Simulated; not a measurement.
## CH3ClGeO: single-point calculation

- system: CH3ClGeO
- method: RPA (PBE)/def2-SVP, RKS

The geometry was optimised with PBE0/def2-SVP.

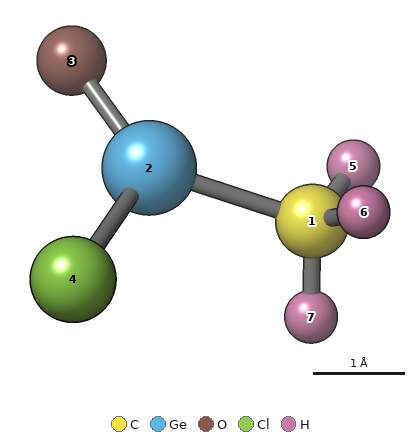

Fig. 1: The structure (ball-and-stick view, seen at a tilt; atoms are numbered from 1 in the order of the input). Sticks mark near contacts. Bond lengths as drawn: Cl–Ge 2.15 Å, C–Ge 1.93 Å, C–H 1.10 Å and Ge–O 1.63 Å.

## Key numbers

```csv
quantity,value
outcome,converged
total energy,−2649.856006 hartree
SCF energy,−2651.236355 hartree
correlation energy,−1.058911 hartree
basis functions,93
SCF solution under orbital rotations,stable
hardware,"1 thread of Arm Neoverse V2, 24 GiB of memory available, shared host"
wall time,5.4 s
peak memory,0.15 GiB
```

## Input file
```yaml
crystal:
  periodic: [false, false, false]
  atoms:
    - symbol: C
      position_ang: [0.112190, 1.251066, -0.094498]
    - symbol: Ge
      position_ang: [-0.155765, -0.652553, 0.076570]
    - symbol: O
      position_ang: [0.254779, -1.683184, 1.267257]
    - symbol: Cl
      position_ang: [-1.176223, -1.331903, -1.694247]
    - symbol: H
      position_ang: [0.623319, 1.628720, 0.800436]
    - symbol: H
      position_ang: [0.714938, 1.445174, -0.993232]
    - symbol: H
      position_ang: [-0.865638, 1.738780, -0.215285]
basis:
  gaussian: {orbitals: def2-SVP}
magnetization: {spin_polarized: false, initial_magnetization: 0}
hamiltonian: {xc: {name: PBE}}
correlation: {method: rpa, frozen_orbitals: {C: 1, Cl: 5, Ge: 9, H: 0, O: 1}}
```

Run as:
```bash
dft run in.yaml --threads 1 --pin off --max-ram 3480MiB --events-out events.jsonl --progress --plain --runs-dir runs
```

## Output
```
Functional definition: PBE
  name "PBE"
  parameter kappa = 0.804
  parameter beta = 0.06672455060314922
  exchange = pbe_x(kappa = kappa, mu = beta*pi^2/3)
  correlation = pbe_c(beta = beta)
900 factors; integrals over basis functions are off by at most 1.1e-3 eV
mean field evaluation 1: about -72128.6057 eV, gradient 8.5e1 eV
mean field evaluation 2: about -72128.6001 eV, gradient 8.5e1 eV
mean field evaluation 4: about -72130.5008 eV, gradient 7.1e1 eV
mean field evaluation 8: about -72143.8150 eV, gradient 1.2e0 eV
mean field evaluation 16: about -72143.8165 eV, gradient 1.8e-4 eV
mean field evaluation 32: about -72060.9070 eV, gradient 1.1e2 eV
mean field -72143.81646629 eV, -2651.2363543010 hartree, gradient 5.0e-6 eV, S^2 0.000000; 2 other end points of the search recorded, 0 dependent functions left out
16 core orbitals not correlated: weight in the atoms' cores, before any rotation towards them, 1.000 or more for the frozen orbitals, at most 0.000 for the correlated occupied ones
reference -72077.44083364 eV, -2648.7970947920 hartree; 17, 17 occupied and 60, 60 virtual orbitals, 900 factors
Total energy: -72106.25527821 eV, -2649.8560060990 hartree
```
